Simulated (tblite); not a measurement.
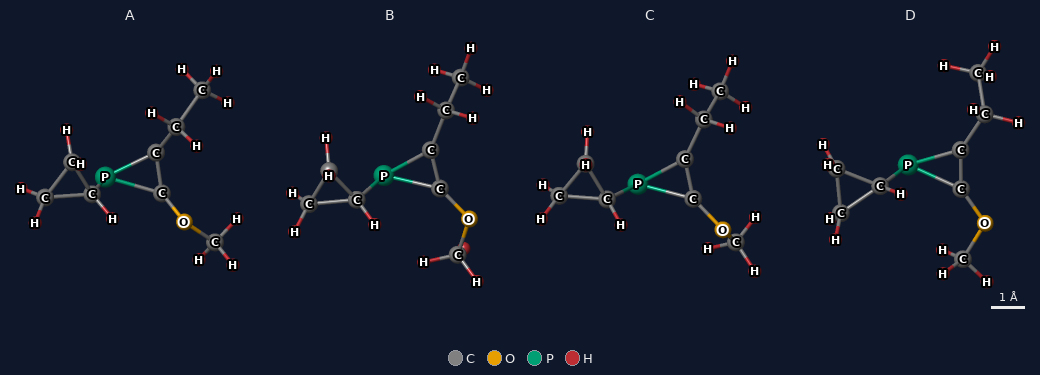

4 geometries from one relaxation of C8H13OP, in shuffled order. A ball-and-stick model, seen at a tilt.

These are results of GFN2-xTB geometry optimisation, gas phase (tblite 0.8.0), not measurements. 

Put them in the order of the run, from the start to the converged end.

A, C, B, D. They are steps 0, 58, 113, 211, at +138.8 kJ/mol, +22.2 kJ/mol, +3.97 kJ/mol relative to the last. The energy falls by 138.8 kJ/mol in 211 geometry steps. An H atom moves most after the best rigid fit: 2.57 Å. Largest moves by element: H 2.57 Å, C 1.13 Å, P 0.87 Å, O 0.74 Å. Among the contacts that change: C–P 1.779 → 1.844 Å, C–P 1.828 → 1.861 Å, C–O 1.350 → 1.327 Å, C–C 1.336 → 1.315 Å. Among the angles between lasting bonds that change: C–C–O 123.9° → 145.3°, C–C–C 130.6° → 148.0°, O–C–P 131.1° → 145.0°. Among other motions, torsion angles change about C–P by about 45°.
